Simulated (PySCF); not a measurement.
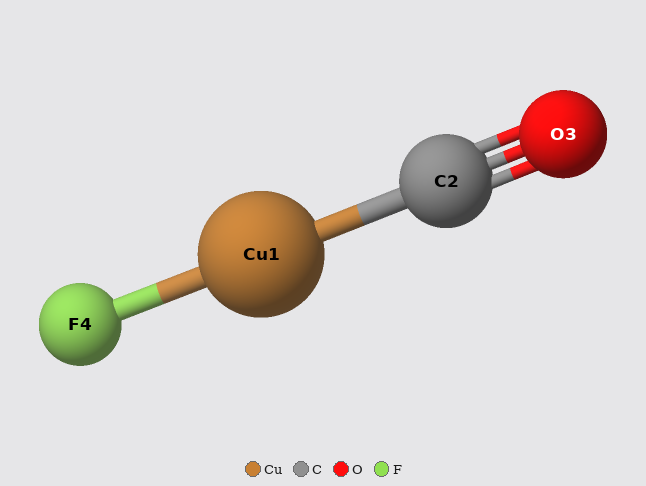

The species is neutral and a spin singlet. The computed structure is the end point of a PBE0-D3(BJ)/def2-SVP optimisation. No frequency run is at hand to confirm it as a minimum. Properties computed with delta-SCF UKS SCAN, pcX-2 on the ionised atom (unc-x2c-TZVPall on a metal), pcseg-1 elsewhere, spin-free X2C (PySCF 2.14.0).

Give the core-electron binding energies (to vacuum; p and d levels without spin–orbit splitting) of Cu1 2p, C2 1s, O3 1s, F4 1s.

```
atom  level  binding energy (eV)
 Cu1     2p                947.3
  C2     1s                295.5
  O3     1s                541.9
  F4     1s                689.6
```

Cost: the PySCF run behind this (4 atoms in its input) needed 13 s of wall time on one thread (processor not recorded).
